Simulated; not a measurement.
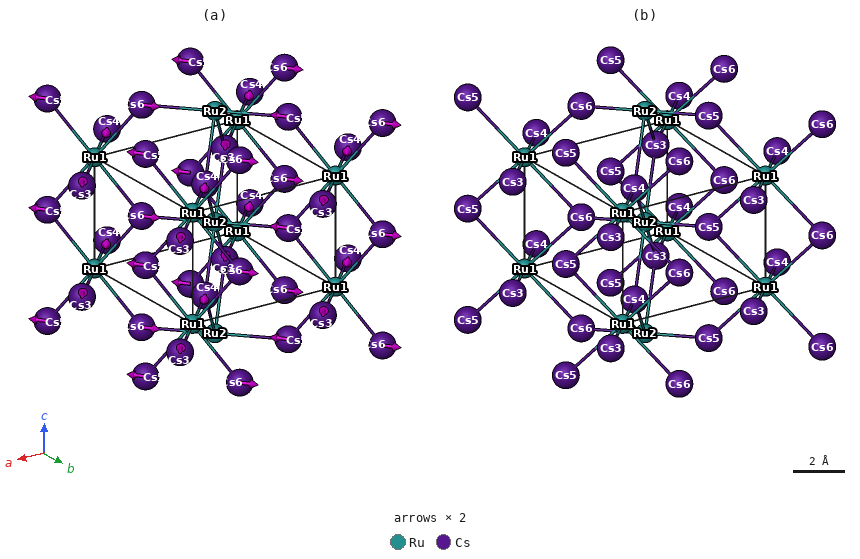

The structure of crystalline Cs2Ru (a generated structure, set up in Pnnm) before (left) and after (right) a relaxation, at one scale. The purple arrows give the displacements, magnified 2 times.

Style: ball-and-stick. Shown: the cell of the calculation, reduced to other axes, from a free direction. Lengths and directions refer to the drawn axes.

The start is a swapped structure.

Theory: DFT, PAW plane waves, PBE.

Input file:
```yaml
crystal:
  lattice:
    - [6.90534351, 0.0, 0.0]
    - [0.0, 6.82561619, 0.0]
    - [0.0, 0.0, 4.76117054]
  atoms:
    - { symbol: Ru, position: [0.0, 0.0, 0.0], spin: -0.96 }
    - { symbol: Ru, position: [0.5, 0.5, 0.5], spin: -4.14 }
    - { symbol: Cs, position: [0.3101, 0.3005, 0.0] }
    - { symbol: Cs, position: [0.6899, 0.6995, 0.0] }
    - { symbol: Cs, position: [0.8101, 0.1995, 0.5] }
    - { symbol: Cs, position: [0.1899, 0.8005, 0.5] }
kpoints:
  mp_grid: { grid: [4, 4, 5], shift: [0, 0, 0] }
magnetization:
  spin_polarized: true
scf:
  occupations: { method: fermi_dirac }
  lower_state_search: "off"
hamiltonian:
  pseudopotentials: { kind: paw }
  xc: pbe
basis:
  ecutwfc: 420
  fft_grid_basis: typed
relax:
  max_steps: 60
output:
  forces: true
  stress: true
  eigenvalues: true
  bader: true
  populations: true
  elf: true
  write_potential: true
  volumetric_format: npy
  dos:
    e_range: [-12, 8]
    de: 0.05
    projected: { site_lists: { Cs: [Cs], Ru: [Ru] } }
  write_density: true
checkpoint:
  read: saved_state
```

Command:
```bash
dft run input.yaml --threads 2 --pin off --max-ram 4096MiB --backend cpu --events-out ev --progress --plain --runs-dir out
```

Question: Describe what moved and what it gained.

Answer: The largest moves, 0.40 Å, are those of Cs3, Cs4, Cs5 and Cs6. Cs6 goes roughly along [−1 1 0]. Ru stays in place. The lattice vectors keep their values. Near-neighbour distances that change, for instance: Ru1–Cs3 2.965 → 2.567 Å, Ru1–Cs5 3.040 → 3.301 Å. Among the angles between lasting bonds that change: Cs5–Ru1–Cs5 103.1° → 92.3°, Cs5–Ru1–Cs6 76.9° → 87.7°, Ru2–Cs3–Ru2 103.1° → 92.3°. The space group stays Pnnm (No. 58). The energy falls by 0.315 eV per cell of the calculation in 5 accepted moves (6 points after the start). Largest force component: 0.13 eV/Å at the start, 0.0033 eV/Å at the end. 1 step only repeated the SCF at the same geometry. The program noted that the starting moments weren't kept.

Time and hardware: the run behind this (6 atoms in its input) needed 3.3 min (wall time) on 2 threads (processor not recorded). The program was a development build.
